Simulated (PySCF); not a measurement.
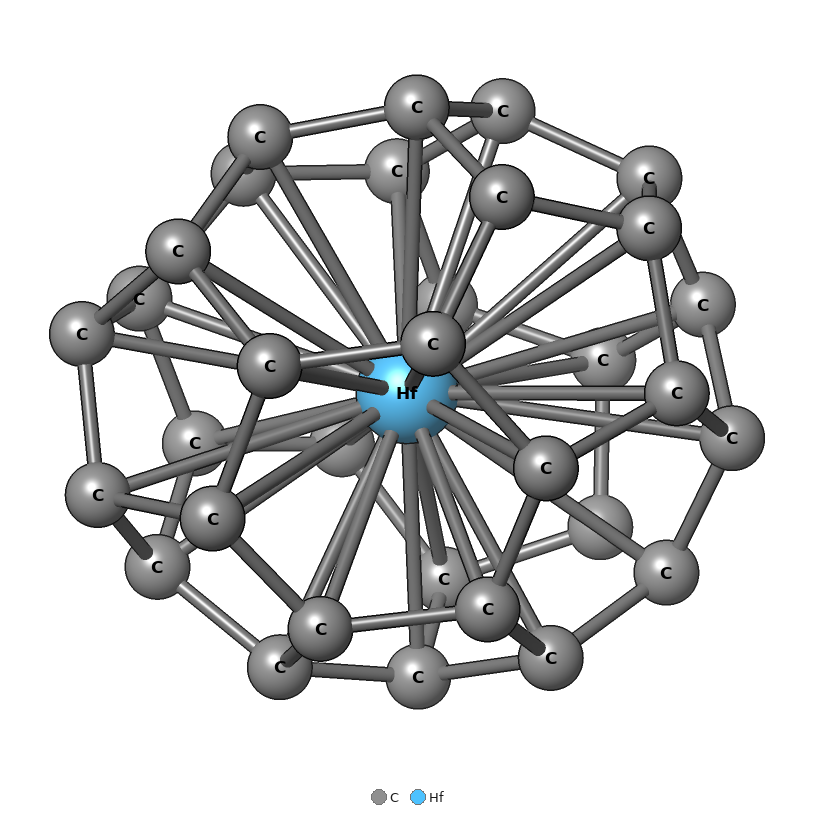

Charge 0, singlet. The geometry was computed by an optimisation with GFN2-xTB. No frequency run is at hand to confirm it as a minimum. Properties computed with B3LYP/def2-SVP, gas phase, core potentials on Hf (PySCF 2.14.0). Excitations: vertical, Tamm–Dancoff approximation.

Give the mean static polarisability at this level.

269.1 bohr³.

Estimate the dipole moment.

0.54 D.

Estimate the LUMO energy (Kohn–Sham orbital).

−3.73 eV.

Give the lowest vertical singlet excitation at this level.

0.69 eV.

The geometry is semi-empirical. Around Hf such bond lengths and angles can be off by a tenth of an ångström or more and by several degrees, and values that hang on the shape move with them.

Run time: the PySCF run behind this (33 atoms in its input) took 1.9 min (wall time) on 2 threads of Arm Neoverse V2, with a peak memory of 1.7 GiB. The host was shared, so the time is rough.
